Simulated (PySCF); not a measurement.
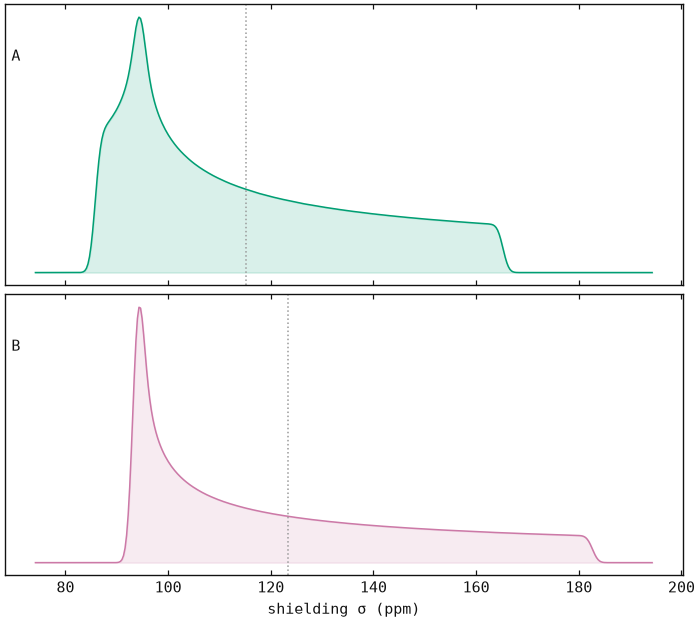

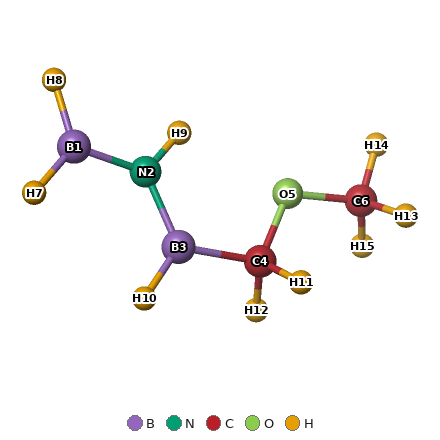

Static powder patterns (¹³C) from GIAO shielding tensors of C₂H₉B₂NO, SMILES BNBCOC, PBE0/pcSseg-1 (IEF-PCM chloroform) in PySCF 2.14.0, at a PBE0-D3(BJ)/def2-SVP geometry (no frequency check); absolute shielding, one fixed geometry of the isolated molecule without any motion, no dipolar terms. The dotted line is the isotropic value; skew is 3(σiso − σ22)/span.

The panels belong to C4 and C6. Which is which?

panel A: C4, σ11, σ22, σ33 = 86, 94, 165 ppm, isotropic 115, span 79 ppm, skew 0.78; panel B: C6, σ11, σ22, σ33 = 93, 94, 183 ppm, isotropic 123, span 90 ppm, skew 0.97.

Note: one conformer of a flexible molecule.

Timing: the PBE0/pcSseg-1 NMR shielding run behind this (15 atoms in its input) needed 19 s of wall time on one thread of Arm Neoverse V1, with a peak memory of 0.89 GiB. The host was shared with other jobs.
